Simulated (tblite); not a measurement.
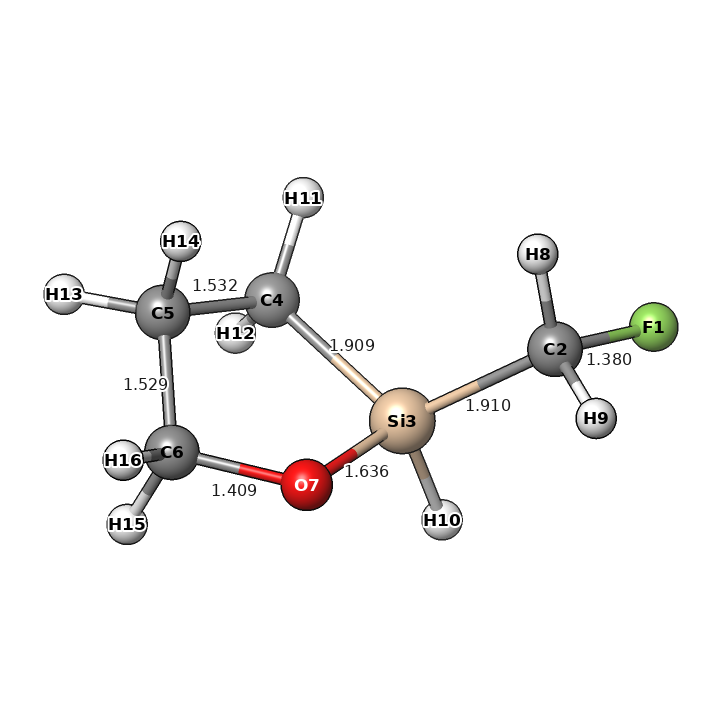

Bond lengths are marked in Å; every bond is drawn as one stick. The computed structure is the end point of a GFN2-xTB optimisation. A GFN2-xTB frequency run at this geometry shows a minimum.

Which of the marked bonds are single, double, triple or aromatic?

Answer. F1–C2 single; C2–Si3 single; Si3–C4 single; Si3–O7 single; C4–C5 single; C5–C6 single; C6–O7 single.

Give the structure as SMILES.

Answer. FC[Si@@H]1CCCO1

Run time: the GFN2-xTB harmonic vibrations run behind this (16 atoms in its input) took 0.86 s of wall time on one thread of AMD EPYC 7R43, with a peak memory of 0.18 GiB. The host was shared with other jobs.
